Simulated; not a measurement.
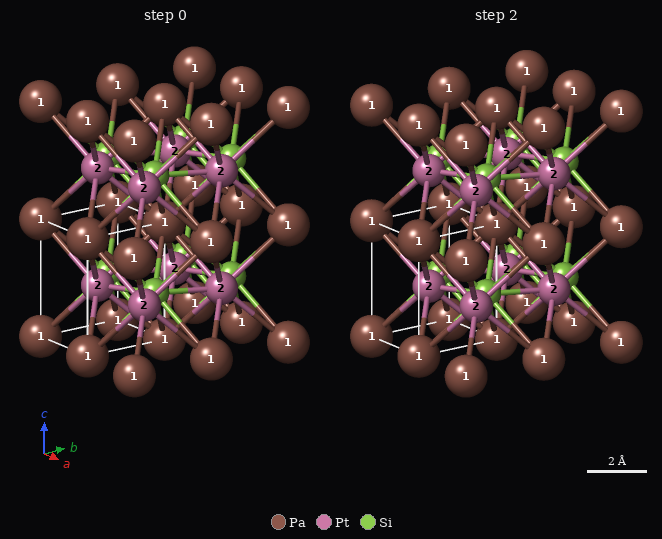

The structure of a crystal of PaSiPt (built on the BaPtSb type) (coarse preliminary run) before (left) and after (right) a relaxation, at one scale.

A ball-and-stick model of the cell of the calculation, repeated 2 × 2 × 2 with one cell outlined, seen slightly off an axis.

Case: volume 21.847 Å^3/atom.

The calculation used an electronic-structure code, DFT PBEsol, scalar-relativistic, plane waves, PAW. (plane-wave cutoff 420 eV; k-point mesh 6 × 6 × 4; occupations gaussian; smearing width 0.05 eV; collinear spin; cell relaxed at fixed volume; force threshold 0.04 eV/Å; at most 40 steps)

**Describe what moved and what it gained.**

The energy falls by 2.0 meV per atom in 1 accepted move (2 points after the start). All forces vanish by symmetry, so only the cell relaxes. Pressure: −16.57 GPa at the start and −17.19 GPa at the end. At 1 point the geometry stayed and the basis and grid were re-selected for the new cell (energy shift of less than 0.05 meV per atom at most each time). The atoms keep their places relative to the cell (all moves are under 0.005 Å). The drawn cell changes at constant volume: a = b 4.299 → 4.334 Å (+0.8 %), c 4.094 → 4.030 Å (−1.6 %). Near-neighbour distances that change, for instance: Pt–Si 2.482 → 2.502 Å, Pa–Pt 3.217 → 3.212 Å, Pa–Si 3.217 → 3.212 Å. The space group stays P-6m2 (No. 187). The program noted that the starting moments weren't kept.

Limits of the set-up: the k-point mesh is coarse for a cell with partly filled bands.

Time and hardware: the PBEsol fixed-volume relaxation behind this (3 atoms in its input) needed 13 s (wall time) on 4 threads (processor not recorded). Launch command: `dft run input.yaml --threads 4 --pin off --max-ram 4096MiB --backend cpu --events-out ev --progress --plain --runs-dir out`. The program was a development build.
